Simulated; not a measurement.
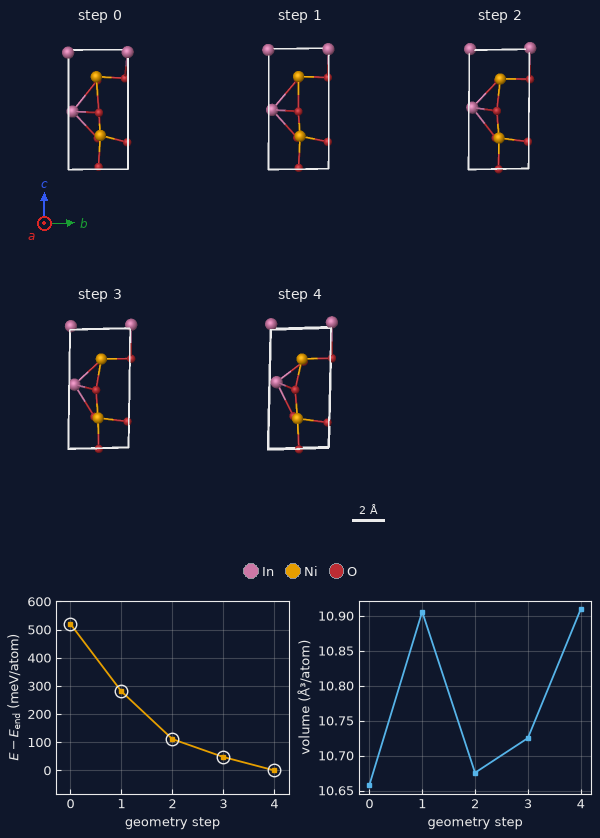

Frames of a relaxation of solid InNiO3 (a generated structure, set up in P1) (coarse preliminary run), marked on the history of the run. Style: ball-and-stick. Shown: the cell of the calculation, along the a axis.

Computed with an electronic-structure code, DFT PBE, scalar-relativistic, plane waves, PAW. Settings: plane-wave cutoff 420 eV; k-point mesh 6 × 6 × 4; occupations gaussian; smearing width 0.2 eV; no spin polarisation; cell and atoms relaxed; force threshold 0.025 eV/Å; at most 60 steps.

Q: Describe the path.

A: The run was cut off at its time limit before the relaxation converged, so the last structure is only a point on the way. The largest moves relative to the cell, 0.60 Å, are those of In atoms. Largest moves by element: In 0.60 Å, O 0.44 Å, Ni 0.38 Å. Cell: a 3.809 → 3.812 Å (+0.1 %), b 3.734 → 3.810 Å (+2.0 %), c 7.494 → 7.530 Å (+0.5 %), α 89.5° → 86.9°, β 90.0° → 92.6°, γ 89.3° → 90.9°. Volume +2.4 %. Some distances before and after: In–O 2.550 → 3.415 Å, In–O 2.577 → 3.345 Å, In–O 3.047 → 2.308 Å, In–O 2.548 → 3.217 Å. New bonds form: In–O (2.83 → 2.27 Å), In–O (2.91 → 2.42 Å), In–O (3.05 → 2.31 Å). Bond angles that change, for instance: O–Ni–O 86.0° → 110.7°, In–O–In 92.3° → 116.9°, O–In–O 92.3° → 116.9°. The space group stays P1 (No. 1). After 4 geometry steps the energy has fallen by 520 meV per atom. The largest force component goes from 20 to 0.85 eV/Å. Pressure: 19.11 GPa at the start and 4.75 GPa at the end. From step 0 to 1: an O atom moves most (0.13 Å), volume +2.3 %, energy −240 meV per atom. From step 1 to 2: In and O atoms move most (0.19 Å), volume −2.1 %, energy −169 meV per atom. From step 2 to 3: an In atom moves most (0.20 Å), volume +0.5 %, energy −63.7 meV per atom. From step 3 to 4: an In atom moves most (0.21 Å), volume +1.7 %, energy −47.5 meV per atom.

```
step  E − E(0), meV/atom  largest force component, eV/Å  pressure, GPa  volume, Å³/atom
   0                0.00                        19.6668          19.11           10.658
   1             -239.54                         9.7751           5.29           10.906
   2             -408.83                         3.4018           3.21           10.675
   3             -472.49                         1.6691           4.23           10.725
   4             -520.04                         0.8516           4.75           10.909
```

Cost: the PBE cell relaxation behind this (10 atoms in its input) was stopped at its time limit after 7.3 min of wall time on one thread of AMD EPYC 7R43 (Zen 3), with a peak memory of 0.66 GiB. Launch command: `dft run input.yaml --threads 1 --pin off --max-ram 2560MiB --backend cpu --events-out ev --progress --plain --runs-dir out`. The host was shared with other jobs. The program was a development build.
